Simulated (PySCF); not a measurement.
# C₃H₅NO: a look at the electrons

Aim: take C₃H₅NO and see where an electron leaves and enters, compute its lowest excited states and analyse its density (charges, bond critical points, surface potential).

Program: PySCF 2.14.0. Level of theory: levels as typed in each script, gas phase, geometry from GFN2-xTB. These are calculated values, not measurements.

## Step 1: Starting geometry

10 atoms, charge 0, spin multiplicity 1.

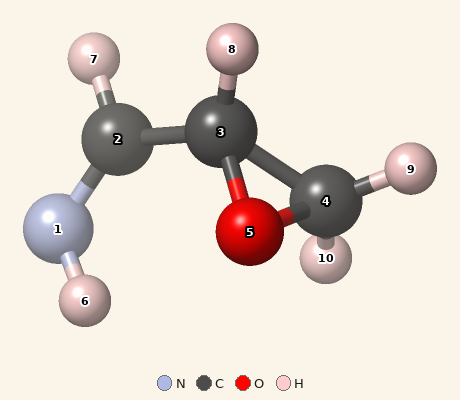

The geometry (nitrogen light blue, carbon dark grey, oxygen red, hydrogen pink); atoms are numbered from 1 in the order of the file.

Geometry (Å):

```xyz
10
C3H5NO
N     1.7929    0.5041   -0.1326
C     1.1030   -0.5357   -0.0395
C    -0.3519   -0.6113    0.2794
C    -1.3291    0.0159   -0.6270
O    -0.9971    0.5917    0.5958
H     1.2723    1.3633    0.0562
H     1.5904   -1.4913   -0.2090
H    -0.6720   -1.4799    0.8503
H    -2.3263   -0.4025   -0.7041
H    -0.9688    0.5354   -1.5088
```

## Step 2: Removing and adding an electron (HF/6-31+g*)

The input, input.py:

```python
import numpy as np
from pyscf import gto, scf, dft
from pyscf.scf import atom_ks, atom_hf
from scipy.linalg import block_diag

def solve(mol, dm0=None, hcore=None):
    mf = scf.UHF(mol) if mol.spin else scf.RHF(mol)
    mf = mf.density_fit(auxbasis='def2-universal-jkfit')
    mf.conv_tol, mf.max_cycle = 1e-8, 80
    if hcore is not None:
        mf.get_hcore = lambda *args: hcore
    mf.kernel(dm0)
    if not mf.converged:
        mf = mf.newton().run(mf.mo_coeff, mf.mo_occ, max_cycle=30)
    assert mf.converged, 'SCF not converged'
    return mf

mol = gto.M(atom='''
N      1.79288     0.50407    -0.13260
C      1.10295    -0.53571    -0.03946
C     -0.35193    -0.61132     0.27937
C     -1.32914     0.01591    -0.62704
O     -0.99713     0.59166     0.59580
H      1.27233     1.36325     0.05616
H      1.59038    -1.49133    -0.20902
H     -0.67196    -1.47986     0.85031
H     -2.32634    -0.40247    -0.70411
H     -0.96883     0.53540    -1.50876
''', basis='6-31+g*', charge=0, spin=0, verbose=4)
mf = solve(mol)
out = dict(e0=mf.e_tot, dm0=mf.make_rdm1(), c=mf.mo_coeff, occ=mf.mo_occ, eps=mf.mo_energy)
for name, dq, spin in [('cation', 1, 1), ('anion', -1, 1)]:
    ion = mol.copy().set(charge=mol.charge + dq, spin=spin).build()
    mi = solve(ion)
    if spin and dq > 0 and mol.nao < 130:
        c, _, stable, _ = mi.stability(return_status=True)
        if not stable:
            mi = solve(ion, mi.make_rdm1(c, mi.mo_occ))
    print(name, 'vertical energy change / eV', (mi.e_tot - mf.e_tot) * 27.211386)
    out.update({'e_' + name: mi.e_tot, 'dm_' + name: mi.make_rdm1(), 's2_' + name: mi.spin_square()[0], 'eps_' + name: mi.mo_energy, 'occ_' + name: mi.mo_occ})
# spherically averaged free atoms, for the promolecule
atm = scf.atom_hf.get_atm_nrhf(mol)
pro = block_diag(*[(atm[a[0]][2] * atm[a[0]][3]) @ atm[a[0]][2].T for a in mol._atom])
np.savez('result.npz', pro=pro, **out)
```

Run with:

```
$ OMP_NUM_THREADS=1 python input.py
```

What it wrote:

```text
[ENV] PYSCF_TMPDIR <dir>
[ENV] PYSCF_MAX_MEMORY 1375
[INPUT] verbose = 4
[INPUT] num. atoms = 10
[INPUT] num. electrons = 38
[INPUT] charge = 0
[INPUT] spin (= nelec alpha-beta = 2S) = 0
[INPUT] symmetry False subgroup None
[INPUT] Mole.unit = angstrom
[INPUT] Symbol           X                Y                Z      unit          X                Y                Z       unit  Magmom
[INPUT]  1 N      1.792880000000   0.504070000000  -0.132600000000 AA    3.388052174210   0.952554247610  -0.250577684117 Bohr   0.0
[INPUT]  2 C      1.102950000000  -0.535710000000  -0.039460000000 AA    2.084273429089  -1.012345182191  -0.074568592875 Bohr   0.0
[INPUT]  3 C     -0.351930000000  -0.611320000000   0.279370000000 AA   -0.665051315018  -1.155227374469   0.527932787420 Bohr   0.0
[INPUT]  4 C     -1.329140000000   0.015910000000  -0.627040000000 AA   -2.511710581204   0.030065542642  -1.184933869147 Bohr   0.0
[INPUT]  5 O     -0.997130000000   0.591660000000   0.595800000000 AA   -1.884302610588   1.118075358860   1.125898825016 Bohr   0.0
[INPUT]  6 H      1.272330000000   1.363250000000   0.056160000000 AA    2.404355240068   2.576169139313   0.106127019156 Bohr   0.0
[INPUT]  7 H      1.590380000000  -1.491330000000  -0.209020000000 AA    3.005382633986  -2.818205261348  -0.394990554557 Bohr   0.0
[INPUT]  8 H     -0.671960000000  -1.479860000000   0.850310000000 AA   -1.269820366663  -2.796530102699   1.606853020979 Bohr   0.0
[INPUT]  9 H     -2.326340000000  -0.402470000000  -0.704110000000 AA   -4.396145472621  -0.760558073354  -1.330575061568 Bohr   0.0
[INPUT] 10 H     -0.968830000000   0.535400000000  -1.508760000000 AA   -1.830823361262   1.011759367092  -2.851143187699 Bohr   0.0

nuclear repulsion = 169.190843541107
number of shells = 50
number of NR pGTOs = 175
number of NR cGTOs = 100
basis = 6-31+g*
ecp = {}

******** <class 'pyscf.df.df_jk.DFRHF'> ********
method = DFRHF
initial guess = minao
damping factor = 0
level_shift factor = 0
DIIS = <class 'pyscf.scf.diis.CDIIS'>
diis_start_cycle = 1
diis_space = 8
diis_damp = 0
SCF conv_tol = 1e-08
SCF conv_tol_grad = None
SCF max_cycles = 80
direct_scf = False
Set gradient conv threshold to 0.0001
Initial guess from minao.
******** <class 'pyscf.df.df.DF'> ********
auxbasis = def2-universal-jkfit
init E= -246.960832482839
[... the frontier-level lines of each cycle are left out ...]
cycle= 1 E= -245.636936105394  delta_E= 1.32  |g|= 0.667  |ddm|= 3.29
cycle= 2 E= -245.715638605285  delta_E= -0.0787  |g|= 0.444  |ddm|= 1.35
cycle= 3 E= -245.755157510985  delta_E= -0.0395  |g|= 0.0712  |ddm|= 0.551
cycle= 4 E= -245.757008280571  delta_E= -0.00185  |g|= 0.0219  |ddm|= 0.191
cycle= 5 E= -245.757199589965  delta_E= -0.000191  |g|= 0.00639  |ddm|= 0.0517
cycle= 6 E= -245.757232810523  delta_E= -3.32e-05  |g|= 0.00282  |ddm|= 0.0225
cycle= 7 E= -245.757238383505  delta_E= -5.57e-06  |g|= 0.000838  |ddm|= 0.0118
cycle= 8 E= -245.757238814249  delta_E= -4.31e-07  |g|= 0.000378  |ddm|= 0.00258
cycle= 9 E= -245.757238889012  delta_E= -7.48e-08  |g|= 8.65e-05  |ddm|= 0.00131
cycle= 10 E= -245.757238893418  delta_E= -4.41e-09  |g|= 2.88e-05  |ddm|= 0.000261
Extra cycle  E= -245.757238893816  delta_E= -3.98e-10  |g|= 1.41e-05  |ddm|= 6.96e-05
converged SCF energy = -245.757238893816

******** <class 'pyscf.df.df_jk.DFUHF'> ********
method = DFUHF
initial guess = minao
damping factor = 0
level_shift factor = 0
DIIS = <class 'pyscf.scf.diis.CDIIS'>
diis_start_cycle = 1
diis_space = 8
diis_damp = 0
SCF conv_tol = 1e-08
SCF conv_tol_grad = None
SCF max_cycles = 80
direct_scf = False
number electrons alpha = 19  beta = 18
Set gradient conv threshold to 0.0001
******** <class 'pyscf.df.df.DF'> ********
auxbasis = def2-universal-jkfit
init E= -246.960832482839


cycle= 1 E= -245.203247517406  delta_E= 1.76  |g|= 0.564  |ddm|=  2.3
cycle= 2 E= -245.343091466789  delta_E= -0.14  |g|= 0.378  |ddm|= 1.23
cycle= 3 E= -245.405411580343  delta_E= -0.0623  |g|= 0.0893  |ddm|= 0.41
cycle= 4 E= -245.417118473749  delta_E= -0.0117  |g|= 0.0546  |ddm|= 0.193
cycle= 5 E= -245.423660413173  delta_E= -0.00654  |g|= 0.0316  |ddm|= 0.145
cycle= 6 E= -245.427255554546  delta_E= -0.0036  |g|= 0.0174  |ddm|= 0.134
cycle= 7 E= -245.428165967735  delta_E= -0.00091  |g|= 0.0113  |ddm|= 0.0653
cycle= 8 E= -245.42857548181  delta_E= -0.00041  |g|= 0.00887  |ddm|= 0.0337
cycle= 9 E= -245.428920641476  delta_E= -0.000345  |g|= 0.00663  |ddm|= 0.0361
cycle= 10 E= -245.429184857352  delta_E= -0.000264  |g|= 0.0049  |ddm|= 0.0331
cycle= 11 E= -245.429425335465  delta_E= -0.00024  |g|= 0.0023  |ddm|= 0.0521
cycle= 12 E= -245.429462809898  delta_E= -3.75e-05  |g|= 0.00117  |ddm|= 0.0202
cycle= 13 E= -245.429469004397  delta_E= -6.19e-06  |g|= 0.000848  |ddm|= 0.00528
cycle= 14 E= -245.429472897596  delta_E= -3.89e-06  |g|= 0.000638  |ddm|= 0.00443
cycle= 15 E= -245.42947606798  delta_E= -3.17e-06  |g|= 0.00043  |ddm|= 0.00414
...
cycle= 70 E= -245.6802158206  delta_E= -6.5e-05  |g|= 0.00319  |ddm|= 15.1
cycle= 71 E= -245.680196087301  delta_E= 1.97e-05  |g|= 0.00226  |ddm|= 8.67
cycle= 72 E= -245.680238666075  delta_E= -4.26e-05  |g|= 0.000641  |ddm|= 10.3
cycle= 73 E= -245.680245839767  delta_E= -7.17e-06  |g|= 0.000421  |ddm|= 4.09
cycle= 74 E= -245.6802473745  delta_E= -1.53e-06  |g|= 0.000245  |ddm|= 2.69
cycle= 75 E= -245.680247859082  delta_E= -4.85e-07  |g|= 0.000176  |ddm|= 1.08
cycle= 76 E= -245.680248284979  delta_E= -4.26e-07  |g|= 0.000138  |ddm|= 0.97
cycle= 77 E= -245.680248467332  delta_E= -1.82e-07  |g|= 0.000108  |ddm|=  1.1
cycle= 78 E= -245.680248576625  delta_E= -1.09e-07  |g|= 0.000108  |ddm|= 0.868
cycle= 79 E= -245.680248581937  delta_E= -5.31e-09  |g|= 0.00011  |ddm|= 0.198
cycle= 80 E= -245.680248605581  delta_E= -2.36e-08  |g|= 0.000106  |ddm|= 0.174
SCF not converged.
SCF energy = -245.680248605581 after 80 cycles  <S^2> = 0.75982048  2S+1 = 2.0097965

******** <class 'pyscf.soscf.newton_ah.SecondOrderDFUHF'> ********
method = SecondOrderDFUHF
initial guess = minao
damping factor = 0
level_shift factor = 0
DIIS = <class 'pyscf.scf.diis.CDIIS'>
diis_start_cycle = 1
diis_space = 8
diis_damp = 0
SCF conv_tol = 1e-08
SCF conv_tol_grad = None
SCF max_cycles = 30
direct_scf = False
number electrons alpha = 20  beta = 19
******** <class 'pyscf.df.df_jk.DFUHF'> Newton solver flags ********
SCF tol = 1e-08
conv_tol_grad = None
max. SCF cycles = 30
direct_scf = False
max_cycle_inner = 12
max_stepsize = 0.05
ah_start_tol = 1e+09
ah_level_shift = 0
ah_conv_tol = 1e-12
ah_lindep = 1e-14
ah_start_cycle = 1
ah_max_cycle = 40
ah_grad_trust_region = 2.5
kf_interval = 4
kf_trust_region = 5
canonicalization = True
Set conv_tol_grad to 0.0001
Initial guess E= -245.680248605581  |g|= 0.00010592
macro= 0  E= -245.680248212527  delta_E= 3.93054e-07  |g|= 0.00010592  1 KF 5 JK
macro= 1  E= -245.680248696844  delta_E= -4.84317e-07  |g|= 7.45856e-05  2 KF 14 JK
macro= 2  E= -245.680248696845  delta_E= -1.64846e-12  |g|= 2.73439e-05  1 KF 2 JK
Canonicalize SCF orbitals
macro X = 3  E=-245.680248696845  |g|= 2.73439e-05  total 5 KF 25 JK
converged SCF energy = -245.680248696845  <S^2> = 0.75988702  2S+1 = 2.0098627
anion vertical energy change / eV 2.0950099679891707
Spherically averaged atomic HF for {'N', 'C', 'H', 'O'}

******** <class 'pyscf.scf.atom_hf.AtomSphAverageRHF'> ********
method = AtomSphAverageRHF
initial guess = minao
damping factor = 0
level_shift factor = 0
DIIS = <class 'pyscf.scf.diis.CDIIS'>
diis_start_cycle = 1
diis_space = 8
diis_damp = 0
SCF conv_tol = 1e-09
SCF conv_tol_grad = None
SCF max_cycles = 50
direct_scf = True
direct_scf_tol = 1e-13
atom = N
Set gradient conv threshold to 3.16228e-05
init E= -53.7735923785114
cycle= 1 E= -53.8229159339893  delta_E= -0.0493  |g|=    0  |ddm|= 0.437
cycle= 2 E= -53.8325768941861  delta_E= -0.00966  |g|=    0  |ddm|= 0.225
cycle= 3 E= -53.8353695554912  delta_E= -0.00279  |g|=    0  |ddm|= 0.0721
cycle= 4 E= -53.8353861660978  delta_E= -1.66e-05  |g|=    0  |ddm|= 0.0076
cycle= 5 E= -53.835386226107  delta_E= -6e-08  |g|=    0  |ddm|= 0.0004
cycle= 6 E= -53.8353862261627  delta_E= -5.57e-11  |g|=    0  |ddm|= 1.82e-05
Extra cycle  E= -53.8353862261628  delta_E= -8.53e-14  |g|=    0  |ddm|= 7.16e-07
Atomic HF for atom  N  converged. SCF energy = -53.8353862261628

******** <class 'pyscf.scf.atom_hf.AtomSphAverageRHF'> ********
method = AtomSphAverageRHF
initial guess = minao
damping factor = 0
level_shift factor = 0
DIIS = <class 'pyscf.scf.diis.CDIIS'>
diis_start_cycle = 1
diis_space = 8
diis_damp = 0
SCF conv_tol = 1e-09
SCF conv_tol_grad = None
SCF max_cycles = 50
direct_scf = True
direct_scf_tol = 1e-13
atom = C
Set gradient conv threshold to 3.16228e-05
init E= -37.2769994584648
cycle= 1 E= -37.3215157075061  delta_E= -0.0445  |g|=    0  |ddm|= 0.476
cycle= 2 E= -37.3322554291541  delta_E= -0.0107  |g|=    0  |ddm|= 0.268
cycle= 3 E= -37.3355794308464  delta_E= -0.00332  |g|=    0  |ddm|= 0.0844
cycle= 4 E= -37.3355888014609  delta_E= -9.37e-06  |g|=    0  |ddm|= 0.0061
cycle= 5 E= -37.3355892611812  delta_E= -4.6e-07  |g|=    0  |ddm|= 0.00124
cycle= 6 E= -37.3355892615929  delta_E= -4.12e-10  |g|=    0  |ddm|= 4.84e-05
Extra cycle  E= -37.3355892615943  delta_E= -1.36e-12  |g|=    0  |ddm|= 4.26e-06
Atomic HF for atom  C  converged. SCF energy = -37.3355892615943

******** <class 'pyscf.scf.atom_hf.AtomSphAverageRHF'> ********
method = AtomSphAverageRHF
initial guess = minao
damping factor = 0
level_shift factor = 0
DIIS = <class 'pyscf.scf.diis.CDIIS'>
diis_start_cycle = 1
diis_space = 8
diis_damp = 0
SCF conv_tol = 1e-09
SCF conv_tol_grad = None
SCF max_cycles = 50
direct_scf = True
direct_scf_tol = 1e-13
atom = O
Set gradient conv threshold to 3.16228e-05
init E= -74.2537795508782
cycle= 1 E= -74.2664288097401  delta_E= -0.0126  |g|=    0  |ddm|= 0.191
cycle= 2 E= -74.2681709463196  delta_E= -0.00174  |g|=    0  |ddm|= 0.0885
cycle= 3 E= -74.2686738916788  delta_E= -0.000503  |g|=    0  |ddm|= 0.0291
cycle= 4 E= -74.2686770976628  delta_E= -3.21e-06  |g|=    0  |ddm|= 0.00307
cycle= 5 E= -74.2686771030649  delta_E= -5.4e-09  |g|=    0  |ddm|= 0.000149
cycle= 6 E= -74.2686771030736  delta_E= -8.64e-12  |g|=    0  |ddm|= 8.51e-06
Extra cycle  E= -74.2686771030736  delta_E= -5.68e-14  |g|=    0  |ddm|= 6.44e-07
Atomic HF for atom  O  converged. SCF energy = -74.2686771030736

******** 1 electron system ********
Atomic HF for atom  H  converged. SCF energy = -0.49823291072907
```

Wall time 14 s (1 thread of Intel Xeon 6975P-C (Granite Rapids), shared host); peak memory 0.22 GiB.

The free atoms at the end serve only for the promolecule density; their printed energies are not used.

[end of part 1 of 3]
